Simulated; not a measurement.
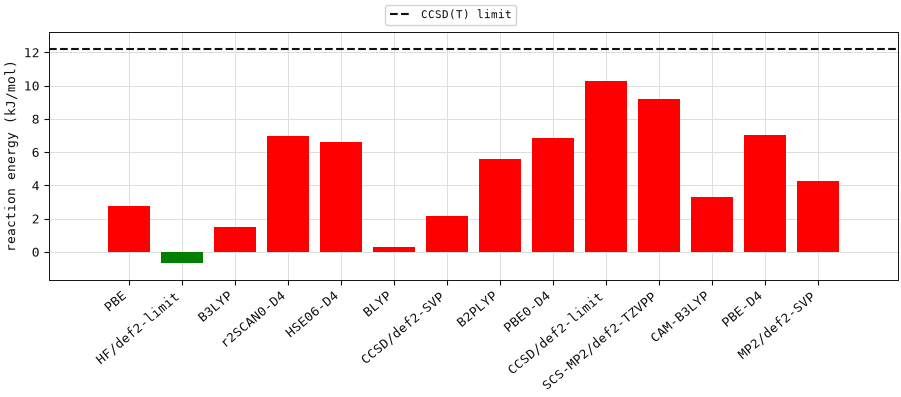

Electronic reaction energy of C₂H₇BOS (COB(C)S) + H₂O (O) → CH₅BOS (CB(O)S) + CH₄O (CO) (SMILES in brackets) at several levels (functionals in def2-TZVPP unless a basis is named), isolated molecules at PBE0-D4 triple-zeta geometries, minima by their frequencies, no zero-point or thermal terms. The line is frozen-core CCSD(T) at the basis limit (MP2 extrapolated from triple and quadruple zeta, plus CCSD(T) less MP2 in a smaller set). B2PLYP holds a correlation term that converges slowly with the basis, so part of the distance to the limit is basis error. No dispersion term is added to PBE, B3LYP, BLYP, B2PLYP and CAM-B3LYP. The distance of CCSD/def2-SVP, SCS-MP2/def2-TZVPP and MP2/def2-SVP to the limit includes basis error.

Question: Which level comes closest to the line (CCSD(T) limit), and which misses most?

Answer: Closest CCSD/def2-limit (10.3 kJ/mol), against 12.2 kJ/mol; farthest HF/def2-limit (−0.7 kJ/mol).

Question: Give the values.

Answer:
```csv
level,kJ/mol,less CCSD(T) limit
PBE,2.8,−9.4
HF/def2-limit,−0.7,−12.8
B3LYP,1.5,−10.7
r2SCAN0-D4,7.0,−5.2
HSE06-D4,6.6,−5.6
BLYP,0.3,−11.9
CCSD/def2-SVP,2.1,−10.0
B2PLYP,5.6,−6.6
PBE0-D4,6.9,−5.3
CCSD/def2-limit,10.3,−1.9
SCS-MP2/def2-TZVPP,9.2,−3.0
CAM-B3LYP,3.3,−8.9
PBE-D4,7.0,−5.2
MP2/def2-SVP,4.2,−7.9
CCSD(T) limit,12.2,0.0
```

Caveats: one conformer of each flexible molecule.
